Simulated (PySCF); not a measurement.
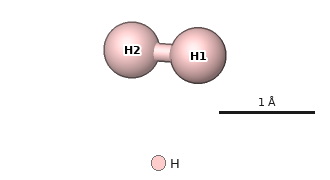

The input geometry of the first run (ball-and-stick view, seen at a tilt; atoms are numbered from 1 in the order of the input).

# Two runs on H2

System: H2.
Method of the first run: RKS PBE-D4/def2-TZVPP, density fitting (PySCF 2.14.0).

The geometry comes from this level: PBE0-D4/def2-TZVP. Text and figures count atoms from 1; the logs count them from 0 in places.

Input file, the first run:
```python
import json, numpy as np
from pyscf import gto, scf, dft, mp, cc
EV, BOHR = 27.211386245988, 0.529177210903
mol = gto.M(atom="""
H 0.418708 -1.039034 1.598825
H 0.998996 -0.725766 1.249918
""", basis="def2-tzvpp", charge=0, spin=0, max_memory=7225, verbose=0)
def mean_field(mol, dm=None):
    mf = dft.RKS(mol, xc="pbe").density_fit()
    mf.conv_tol = 1e-9; mf.grids.level = 4
    mf.kernel(dm0=dm)
    if not mf.converged: mf = mf.newton().run(mf.mo_coeff, mf.mo_occ)
    assert mf.converged
    return mf
def d4(mol):
    from pyscf.dispersion.dftd4 import DFTD4Dispersion
    real = gto.M(atom=[(mol.atom_pure_symbol(i), mol.atom_coord(i)) for i in range(2)], unit='B', charge=mol.charge, spin=None, basis='def2-svp', verbose=0)
    r = DFTD4Dispersion(real, xc="pbe", atm=True).get_dispersion(grad=True); return r["energy"], r["gradient"]
def energy_and_gradient(mol, dm=None):
    mf = mean_field(mol, dm); e, g = d4(mol)
    return mf, (mf.e_tot + e) * EV, (mf.nuc_grad_method().kernel()[:2] + g) * EV / BOHR
out = {}
mf = mean_field(mol); e = d4(mol)[0]
out.update(energy=(mf.e_tot + e) * EV, converged=True, dispersion=e * EV)
out['s2'] = mf.spin_square()[0]; out['nelec'] = mol.nelec
print(f"Total energy {out['energy']:.6f} eV, <S^2> {out['s2']:.4f}")
json.dump(out, open("out.json", "w"), default=float)
```

Command:
```bash
OMP_NUM_THREADS=4 python run.py
```

Hardware: 4 threads of Intel Xeon, 31 GiB of memory available, shared host.

Output (the first run):
```
Total energy -31.737599 eV, <S^2> 0.0000
```

The input of the second run differs as follows (lines with − go, lines with + come):
```diff
-    mf = dft.RKS(mol, xc="pbe").density_fit()
+    mf = dft.RKS(mol, xc="pbe0").density_fit()
-    r = DFTD4Dispersion(real, xc="pbe", atm=True).get_dispersion(grad=True); return r["energy"], r["gradient"]
+    r = DFTD4Dispersion(real, xc="pbe0", atm=True).get_dispersion(grad=True); return r["energy"], r["gradient"]
```

How does the second run compare with the first run?

The total energies belong to different models, so their difference says nothing on which is more stable or more accurate. The functional changes from PBE to PBE0.

Output (the second run):
```
Total energy -31.798203 eV, <S^2> 0.0000
```

The two runs side by side:

```csv
quantity,the first run,the second run
outcome,converged,converged
total energy (hartree),−1.166335,−1.168562
basis functions,28,28
wall time (shared host),0.9 s,0.9 s
```
